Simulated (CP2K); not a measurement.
# Furfural: bond lengths and angles

Furfural (C₅H₄O₂), its geometry optimised with PBE in CP2K. Hydrogen atoms carry no label.

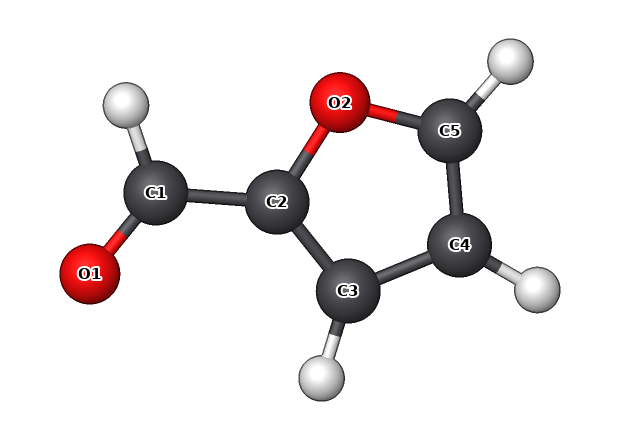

All atoms other than hydrogen lie in one plane, to within 0.01 Å. Among the bonds without hydrogen the shortest is an O–C bond with 1.231 Å, the longest a C–C bond with 1.452 Å.

| bond | length (Å) |
| --- | --- |
| O1–C1 | 1.231 |
| C1–C2 | 1.452 |
| C2–C3 | 1.379 |
| C2–O2 | 1.389 |
| C3–C4 | 1.420 |
| C4–C5 | 1.374 |
| C5–O2 | 1.361 |

```
   angle  degrees
O1–C1–C2    123.7
C1–C2–C3    133.9
C1–C2–O2    116.7
C3–C2–O2    109.4
C2–C3–C4    106.8
C3–C4–C5    106.3
C4–C5–O2    110.9
C2–O2–C5    106.6
```

Run time: 4 min on 4 threads of Arm Neoverse V1, shared host (CP2K, relaxation, PBE, C5H4O2, 11 atoms, basis TZV2P-MOLOPT).
